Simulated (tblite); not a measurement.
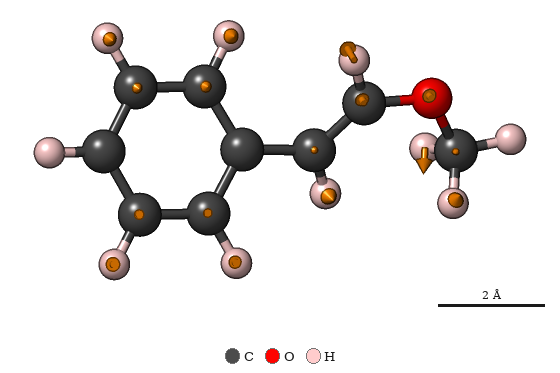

A relaxation of C$_{9}$H$_{10}$O. The starting structure is drawn; orange arrows show the displacements, at their true length. The two geometries are superimposed by the best rigid fit.

Style: ball-and-stick. Shown at a tilt.

Level of theory: GFN2-xTB geometry optimisation, gas phase in tblite 0.8.0. 

Question: Which element moves most?

Answer: Hydrogen: up to 0.76 Å, against 0.36 Å for oxygen.

Question: Describe the change and its energy.

Answer: After 82 geometry steps the energy has fallen by 0.091 eV. The largest move after the best rigid fit is that of an H atom, 0.76 Å. Largest moves by element: H 0.76 Å, O 0.36 Å, C 0.35 Å. Some distances before and after: C–O 1.432 → 1.408 Å, C–C 1.471 → 1.454 Å, C–C 1.398 → 1.384 Å, C–C 1.344 → 1.335 Å. Among the angles between lasting bonds that change: O–C–H 108.1° → 106.0°. Groups turn about C–C by about 30°. The run took 1 s on 1 thread of Arm Neoverse N1, with other jobs on the host.
